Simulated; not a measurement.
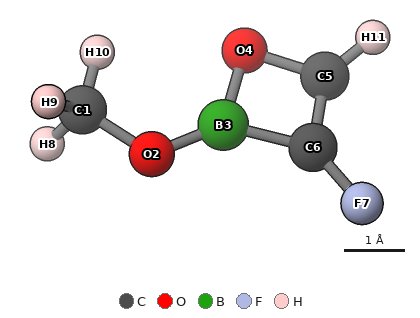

**Figure 1.** The structure as given in the input (ball-and-stick view, seen at a tilt; atoms are numbered from 1 in the order of the input).

## What a change does: single-point calculation on C3H4BFO2

System: C3H4BFO2, SMILES COB1OC=C1F.
Method of run 1: RKS PBE0-D4/def2-SVP.

The geometry comes from this level: PBE0-D4/def2-TZVP. Text and figures count atoms from 1; the logs count them from 0 in places.

**Input file, run 1**
```yaml
crystal:
  periodic: [false, false, false]
  atoms:
    - {symbol: C, position_ang: [-0.070124, -1.752732, -1.138401]}
    - {symbol: O, position_ang: [-0.229994, -0.339207, -1.167364]}
    - {symbol: B, position_ang: [-0.055871, 0.390718, -0.077051]}
    - {symbol: O, position_ang: [0.294262, -0.032747, 1.232417]}
    - {symbol: C, position_ang: [0.226487, 1.354556, 1.582549]}
    - {symbol: C, position_ang: [-0.103767, 1.880958, 0.408085]}
    - {symbol: F, position_ang: [-0.328049, 3.122418, 0.017074]}
    - {symbol: H, position_ang: [-1.009336, -2.210930, -1.449779]}
    - {symbol: H, position_ang: [0.712821, -2.024375, -1.847089]}
    - {symbol: H, position_ang: [0.198113, -2.103531, -0.140575]}
    - {symbol: H, position_ang: [0.430959, 1.657874, 2.600732]}
basis:
  gaussian: {orbitals: def2-SVP}
hamiltonian: {xc: pbe0, dispersion: d4}
output: {orbitals: {seedname: orbitals}}
```

Hardware: 4 CPU threads, shared host.

**Output (run 1)**
```
Functional definition: PBE0
  parameter a = 0.25
  parameter kappa = 0.804
  parameter beta = 0.06672455060314922
  exchange = (1 - a)*pbe_x(kappa = kappa, mu = beta*pi^2/3) + a*exact_x
  correlation = pbe_c(beta = beta)
1294 factors; their error is unknown
mean field evaluation 1: about -10638.7459 eV, gradient 5.0e1 eV
mean field evaluation 2: about -10636.9846 eV, gradient 6.0e1 eV
mean field evaluation 4: about -10643.6528 eV, gradient 2.4e0 eV
mean field evaluation 8: about -10643.6677 eV, gradient 8.7e-2 eV
mean field evaluation 16: about -10643.6704 eV, gradient 1.4e-4 eV
mean field -10643.67040741 eV, -391.1476729332 hartree, gradient 4.3e-5 eV, S^2 0.000000; 0 other end points of the search recorded, 0 dependent functions left out
reference -10643.67043281 eV, -391.1476738670 hartree; 26, 26 occupied and 92, 92 virtual orbitals, 1294 factors
Total energy: -10643.84564425 eV, -391.1541127684 hartree
```

For run 2 the input was changed thus:
```diff
-hamiltonian: {xc: pbe0, dispersion: d4}
+hamiltonian: {xc: {name: wB97M-V}}
```

Predict how the results change.

The total energies belong to different models, so their difference says nothing on which is more stable or more accurate. The HOMO goes from −6.54 to −8.81 eV. The LUMO goes from −0.70 to 1.52 eV.

**Output (run 2)**
```
Functional definition: wB97M-V
  parameter omega = 0.3/bohr
  parameter cx = 0.15
  parameter cx01 = 1.007
  parameter cx10 = 0.259
  parameter css00 = 0.443
  parameter css04 = -1.437
  parameter css10 = -4.535
  parameter css20 = -3.390
  parameter css43 = 4.278
  parameter cos00 = 1.000
  parameter cos10 = 1.358
  parameter cos20 = 2.924
  parameter cos21 = -8.812
  parameter cos60 = -1.390
  parameter cos61 = 9.142
  parameter b = 6.0
  parameter c = 0.01
  gx(w, u) = 1 - cx + cx01*u + cx10*w
  gss(w, u) = css00 + css04*u^4 + css10*w + css20*w^2 + css43*w^4*u^3
  gos(w, u) = cos00 + cos10*w + (cos20 + cos21*u)*w^2 + (cos60 + cos61*u)*w^6
  exchange = spin_sum(e_x_unif_sr(omega)*gx(b97_w, b97_u_x)) + cx*exact_x_sr(omega) + exact_x_lr(omega)
  correlation = spin_sum(e_c_pw_mod_same_spin*gss(b97_w, b97_u_same))
      + integral(e_c_pw_mod_opposite_spin*gos(b97_w_opposite, b97_u_opposite)) + vv10(b, c)
1294 factors; their error is unknown
282 factors; integrals over basis functions are off by at most 8.9e-6 eV
mean field evaluation 1: about -10647.9125 eV, gradient 4.5e1 eV
mean field evaluation 2: about -10648.7357 eV, gradient 4.3e1 eV
mean field evaluation 4: about -10651.7937 eV, gradient 1.6e0 eV
mean field evaluation 8: about -10651.8041 eV, gradient 6.4e-2 eV
mean field evaluation 16: about -10651.7783 eV, gradient 3.8e-4 eV
mean field -10651.77832437 eV, -391.4456333860 hartree, gradient 4.0e-5 eV, S^2 0.000000; 0 other end points of the search recorded, 0 dependent functions left out
reference -10651.77836338 eV, -391.4456348197 hartree; 26, 26 occupied and 92, 92 virtual orbitals, 1294 factors
Total energy: -10651.77836338 eV, -391.4456348197 hartree
```

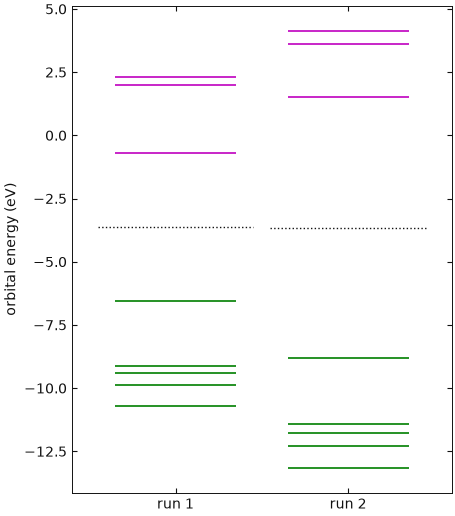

**Figure 2.** The five highest filled and three lowest empty orbital energies of the two runs; the dotted lines part filled from empty levels. The HOMO–LUMO gap is 5.84 eV in run 1 and 10.34 eV in run 2.

**The two runs side by side**

```csv
quantity,run 1,run 2
outcome,converged,converged
total energy (hartree),−391.154113,−391.445635
HOMO (eV),−6.54,−8.81
LUMO (eV),−0.70,1.52
basis functions,118,118
wall time (shared host),0.65 s,2.1 s
```
